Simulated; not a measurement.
# Photoemission of amorphous In2O3, part 7 of 7

Wanted: XPS lines and valence band of amorphous In2O3, from a random start taken through short hot and cool dynamics. Spin–orbit coupling is left out of the bands throughout.

DFT, PBE, plane-wave PAW, scalar-relativistic; PAW set soft_1.

So far, gap on the k-mesh (eV): step 7 (valence states) 0.788.

## Step 9: Z+1 stand-in on atom 16

System of this step: In14O20F. The cell holds 35 atoms: 14 In, 20 O and 1 F. Cell: a = 7.959 Å, b = 7.959 Å, c = 7.959 Å, α = 90.0°, β = 90.0°, γ = 90.0°.

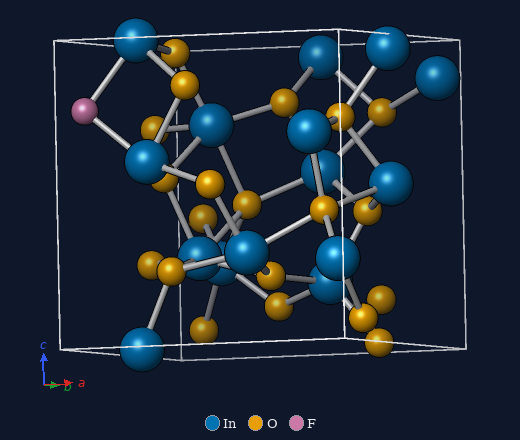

The cell of this step (indium blue, oxygen orange, fluorine pink). Bonds to atoms that aren't drawn are left out. Some periodic images of atoms are drawn too.

The same swap on atom 16.

File input.yaml:

```yaml
crystal:
  lattice:
    - [7.9594452596, 0.0, 0.0]
    - [0.0, 7.9594452596, 0.0]
    - [0.0, 0.0, 7.9594452596]
  atoms:
    - { symbol: In, position: [0.3141609476, 0.4288581209, 0.2993183371] }
    - { symbol: In, position: [0.2772896453, 1.0957512765, 0.6008064109] }
    - { symbol: In, position: [-0.0159076773, 0.8460682075, 0.8724916706] }
    - { symbol: In, position: [0.5924250012, 0.1652983834, 0.29817244] }
    - { symbol: In, position: [0.9737483878, 0.4656653104, 0.9557381111] }
    - { symbol: In, position: [0.6767011616, 0.6504728575, 0.2165148084] }
    - { symbol: In, position: [0.2175124965, 0.1649331777, 0.9983559165] }
    - { symbol: In, position: [0.2365814826, 0.7911062164, 0.2982856445] }
    - { symbol: In, position: [0.3174722938, 0.5394744939, 0.7338349896] }
    - { symbol: In, position: [-0.0385801135, 0.4980224542, 0.5197554243] }
    - { symbol: In, position: [0.8221892217, 1.1587299961, 0.6821303108] }
    - { symbol: In, position: [-0.0434471176, 0.0594671166, 0.2631535243] }
    - { symbol: In, position: [0.5508207695, 0.9051565613, 0.9576787475] }
    - { symbol: In, position: [0.5994322749, 0.7876397554, 0.581789178] }
    - { symbol: O, position: [-0.1650642786, 0.6726220696, 0.015397153] }
    - { symbol: F, position: [0.0685246, 0.0811484592, 0.7713903473] }
    - { symbol: O, position: [0.1164624439, -0.083560503, 0.0899556938] }
    - { symbol: O, position: [0.5106186254, 0.6914442439, 0.8048185879] }
    - { symbol: O, position: [0.0889234826, 0.5606562753, 0.289308541] }
    - { symbol: O, position: [0.1063913004, 0.952566553, 0.453214962] }
    - { symbol: O, position: [0.8372500646, 0.2338303818, 0.4304061587] }
    - { symbol: O, position: [0.5689420184, 0.4147429225, 0.2322954538] }
    - { symbol: O, position: [0.0735851931, 0.6464383072, 0.7304299321] }
    - { symbol: O, position: [0.7509253257, 0.9306642362, 0.7729939976] }
    - { symbol: O, position: [-0.2054105539, 0.6926129415, 0.4435963066] }
    - { symbol: O, position: [0.9654779432, 0.2385607711, 1.0755726518] }
    - { symbol: O, position: [0.7168510099, 0.9747823181, 0.1694694167] }
    - { symbol: O, position: [0.2413449993, 0.4318627997, 0.9659305215] }
    - { symbol: O, position: [0.5235301976, 0.0345417744, 0.5173038832] }
    - { symbol: O, position: [-0.1726868612, 0.4062359409, 0.7365561602] }
    - { symbol: O, position: [0.4161213096, 0.0957410724, 0.8436753881] }
    - { symbol: O, position: [0.3256035633, 0.1672857805, 0.2467971075] }
    - { symbol: O, position: [0.2263706919, 0.3531832226, 0.5594800092] }
    - { symbol: O, position: [0.4479713743, 0.7606088048, 0.1501050773] }
    - { symbol: O, position: [0.3902066439, 0.6495724203, 0.4776115365] }
kpoints:
  mp_grid: { grid: [2, 2, 2] }
scf:
  occupations: { method: fermi_dirac, width: 0.03 }
  n_extra_bands: 27
hamiltonian:
  xc: pbe
  pseudopotentials: { kind: paw, paw: { folder: soft_1 } }
output:
  forces: true
  stress: true
```

Launch:

```sh
dft run input.yaml --threads 8 --pin off --max-ram 23552MiB --backend cpu --events-out ev --progress --plain --runs-dir out
```

Numbers of over 12 decimals in the logs are rounded to 6 here.

The log of the run:

```text
[...]
Crystal: 35 atoms, lattice volume = 504.253 Å³
Basis set: ecut = 420 eV, 9795 PW (Γ), exchange–correlation on 108×108×108 points (8 copies of the dense FFT grid, shifted against one another)
Bands: 182, of which v1, the nominal top of the filled ones, is band 155 counted from 1 (154 counted from 0)
Symmetry: 1 space group operations
[...]
k-points: 8
[...]
atom  32  O     -0.16475578    -0.06968446    -0.12335125
  atom  33  O     -0.19453644    -0.37569089     0.26544041
  atom  34  O     -0.10108100     0.03138263    -0.02110307
  atom  35  O     -0.06989470    -0.03486587     0.03720393
  max |Σ_I F_I| component: 3.61e-5 eV/Å
--- Stress (GPa, compression-positive) ---
        7.394427      -1.456967      -1.954185
       -1.456968       9.075818      -0.357086
       -1.954186      -0.357086       6.894661
  P = ⅓ Tr σ = 7.7883 GPa (77.883 kbar)
[key lines of the parts left out:]
SCF converged after 11 iterations
Free energy (F): -90522.855160 eV
Fermi energy:    9.728153 eV
```

Run time: 5.8 s. Hardware: 8 threads of Intel Xeon at 2.60GHz (Ice Lake), shared host; peak memory 3.2 GiB.

Numbers from this step:

* free energy: -90522.8552 eV
* energy at zero smearing: -90522.8519 eV
* smearing term TS: 0.006543 eV
* Fermi energy: 9.728 eV
* pressure: 7.788 GPa

The run ends at a pressure of 7.79 GPa, with forces up to 2.2 eV/Å.

## Step 10: Z+1 stand-in on atom 17

System of this step: In14O20F. The cell holds 35 atoms: 14 In, 20 O and 1 F. Its edges and angles: a = 7.959 Å, b = 7.959 Å, c = 7.959 Å, α = 90.0°, β = 90.0°, γ = 90.0°.

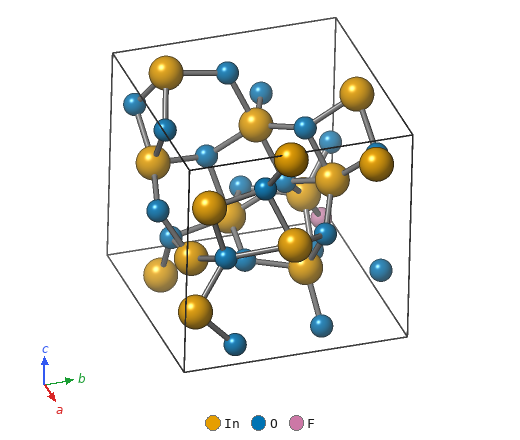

The cell of this step (indium orange, oxygen blue, fluorine pink). Bonds to atoms that aren't drawn are left out. Some periodic images of atoms are drawn too.

The same swap on atom 17.

Changes to input.yaml since step 9:

```diff
@@ -21,4 +21,4 @@
     - { symbol: O, position: [-0.1650642786, 0.6726220696, 0.015397153] }
-    - { symbol: F, position: [0.0685246, 0.0811484592, 0.7713903473] }
-    - { symbol: O, position: [0.1164624439, -0.083560503, 0.0899556938] }
+    - { symbol: O, position: [0.0685246, 0.0811484592, 0.7713903473] }
+    - { symbol: F, position: [0.1164624439, -0.083560503, 0.0899556938] }
     - { symbol: O, position: [0.5106186254, 0.6914442439, 0.8048185879] }
```

The log of the run:

```text
[...]
Crystal: 35 atoms, lattice volume = 504.253 Å³
Basis set: ecut = 420 eV, 9795 PW (Γ), exchange–correlation on 108×108×108 points (8 copies of the dense FFT grid, shifted against one another)
Bands: 182, of which v1, the nominal top of the filled ones, is band 155 counted from 1 (154 counted from 0)
Symmetry: 1 space group operations
[...]
k-points: 8
[...]
atom  32  O     -0.43880558    -0.43983114    -0.35172474
  atom  33  O     -0.04038371    -0.04450692    -0.03655887
  atom  34  O     -0.63413232     0.19922761    -0.01617274
  atom  35  O     -0.06654624     0.03143115    -0.04067294
  max |Σ_I F_I| component: 7.26e-5 eV/Å
--- Stress (GPa, compression-positive) ---
        6.662783      -1.759745      -1.752033
       -1.759745       9.099404       0.143533
       -1.752033       0.143533       7.657273
  P = ⅓ Tr σ = 7.8065 GPa (78.065 kbar)
[key lines of the parts left out:]
SCF converged after 11 iterations
Free energy (F): -90522.753554 eV
Fermi energy:    9.732162 eV
```

Wall time 6 s (8 threads); peak memory 3.2 GiB; 43 s of CPU time.

This step gave:

| Item | Value |
| --- | --- |
| free energy | -90522.7536 eV |
| energy at zero smearing | -90522.7511 eV |
| smearing term TS | 0.004863 eV |
| Fermi energy | 9.732 eV |
| pressure | 7.806 GPa |

The run ends at a pressure of 7.81 GPa, with forces up to 2.2 eV/Å.

## Step 11: Shifts from the Z+1 runs

An atom with a screened core hole acts like the next element, so the difference of two such total energies is the shift between the two sites; positive is more bound. Shifts count from the last listed atom of each element.

```csv
atom,region,replaced by,shell meant,free energy (eV),shift (eV)
O15,-,F,1s,-90522.899,-0.15
O16,-,F,1s,-90522.855,-0.10
O17,-,F,1s,-90522.754,+0.00
```

The stand-in's nearest image is 8.0 Å away. The method gives no absolute levels and the same shift for every shell of an atom.

## Step 12: Summary of results

```
strongest listed peak within 13 eV of the zero, at 1486.7 eV : 12.4 eV binding, mostly In 4d
strongest listed peak within 13 eV of the zero, at 21.2 eV   : 0.6 eV binding, mostly O 2p
spread of the O level over the listed sites                  : 0.15 eV
```

Over the listed sites the core levels spread as follows: O 0.15 eV. At 21.2 eV the valence spectrum has its highest listed peak within 10.8 eV at 0.6 eV (O 2p). At 1486.7 eV the valence spectrum has its highest listed peak within 13 eV at 12.4 eV (In 4d). The shell named is the one with most of the intensity, cross sections included, not always the one with most states there. Semilocal functionals put filled localised shells such as In 4d too near the top of the filled states. The spectra rest on a 2×2×2 mesh, so closely spaced maxima can be ripples of the mesh. Spin–orbit coupling is left out, which matters for the heavy atoms here. The dynamics last under a picosecond in a cell of a few dozen atoms, so the model holds more coordination defects than a real glass, and only a few sites got holes.

[Logs are printed without paths, hosts, clocks, repeated set-up lines and the standing remarks that a program may print on its own settings, such as how far it seeks lower states.]

[Hosts, paths, dates, database ids (printed as entryN), source tags and the programs' standing remarks are cut or masked in the printed files.]

[Maps of the electrostatic potential energy from the program leave out the sawtooth potential of an applied field or a dipole correction, so their vacuum need not be flat; work functions include it.]
